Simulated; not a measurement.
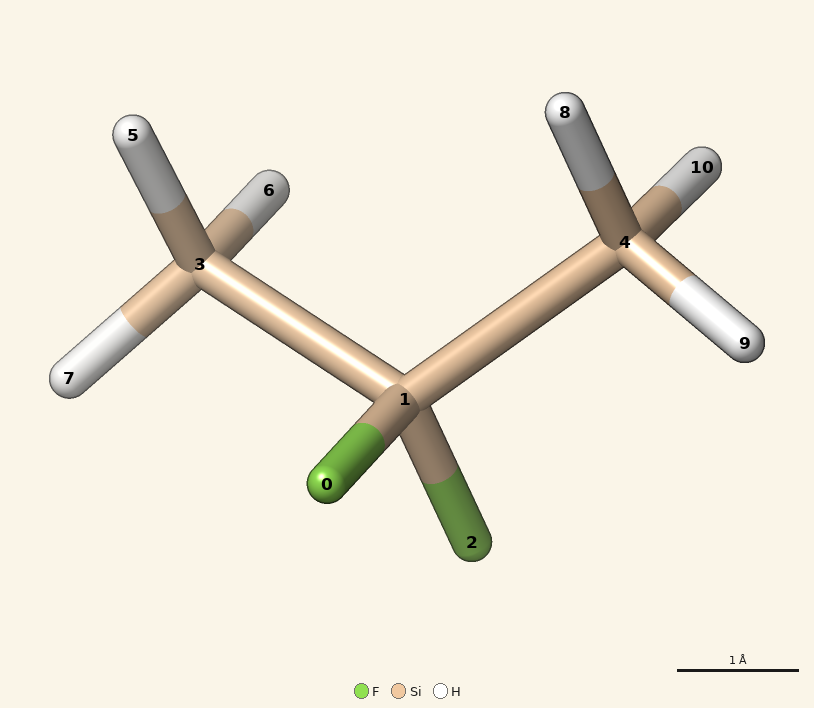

Starting geometry of the run. Atoms are numbered from 0, in the order of the input.

Input file:

```yaml
crystal:
  periodic: [false, false, false]
  atoms:
    - {symbol: F, position_ang: [0.648489, -0.825441, 1.979703]}
    - {symbol: Si, position_ang: [0.419984, -0.657505, 0.404278]}
    - {symbol: F, position_ang: [1.105874, -1.930357, -0.282594]}
    - {symbol: Si, position_ang: [-1.889703, -0.739388, -0.022888]}
    - {symbol: Si, position_ang: [1.556920, 1.272112, -0.308308]}
    - {symbol: H, position_ang: [-2.546400, 0.413079, 0.649192]}
    - {symbol: H, position_ang: [-2.113674, -0.634193, -1.489138]}
    - {symbol: H, position_ang: [-2.470822, -2.010559, 0.482098]}
    - {symbol: H, position_ang: [0.962316, 2.458499, 0.362544]}
    - {symbol: H, position_ang: [3.002420, 1.181176, 0.024626]}
    - {symbol: H, position_ang: [1.389999, 1.415576, -1.778915]}
basis:
  gaussian: {orbitals: def2-SVP}
hamiltonian: {xc: {name: BLYP}}
md: {timestep: 1 fs, n_steps: 30, ensemble: nvt_nose_hoover, temperature: 1500, initial_velocities: maxwell_boltzmann, seed: 16}
```

Command:

```sh
dft run in.yaml --threads 4 --pin off --events-out ev --progress --plain --max-ram 10444MiB
```

What the program printed (its end):

```
mean field -29152.96499213 eV, -1071.3517028715 hartree, gradient 1.2e-5 eV, S^2 0.000000; 1 other end points of the search recorded, 0 dependent functions left out
the calculation of the forces begins
reference -29152.96537487 eV, -1071.3517169366 hartree; 33, 33 occupied and 79, 79 virtual orbitals, 1232 factors
md step    30: t =    30.00 fs  T =   622.1 K  F+E_penalty+E_count = -29152.96499213 eV  E_kin = 0.723683 eV  conserved = -29152.27209011 eV  (28 SCF iters)
Total energy: -29152.96537487 eV, -1071.3517169366 hartree
Atom 0 at     0.541818    -0.554007     2.031816 Å, force     0.112527    -0.696060    -0.849461 eV/Å
Atom 1 at     0.362599    -0.665988     0.359975 Å, force     0.800880     0.130843    -0.194224 eV/Å
Atom 2 at     1.184041    -1.856086    -0.525699 Å, force    -0.614202     0.484517     1.161869 eV/Å
Atom 3 at    -1.942873    -0.850688     0.062773 Å, force    -0.628503    -1.423632    -0.002495 eV/Å
Atom 4 at     1.666903     1.204674    -0.248528 Å, force     0.576749    -3.881478    -1.201496 eV/Å
Atom 5 at    -2.615464    -0.100525     1.104648 Å, force    -0.255887     0.975747     0.585802 eV/Å
Atom 6 at    -2.310615    -0.349003    -1.287870 Å, force    -0.093294     0.032425    -0.219650 eV/Å
Atom 7 at    -2.621401    -2.213308     0.372243 Å, force     0.627167     0.373592    -0.488890 eV/Å
Atom 8 at     1.163839     2.357500     0.182665 Å, force    -1.250051     3.710240     1.309830 eV/Å
Atom 9 at     2.925266     0.710770     0.232796 Å, force     1.131685    -0.090795     1.451058 eV/Å
Atom 10 at     2.235414     1.118806    -1.572225 Å, force    -0.407070     0.384601    -1.552343 eV/Å
Dipole moment:    -0.194854     0.254300    -0.119679 e Å
```

The calculation finished and met its thresholds.

Time and hardware: the run behind this (11 atoms in its input) took 28 s of wall time on 4 threads of AMD EPYC 7B13. The host was shared, and the program was a development build.
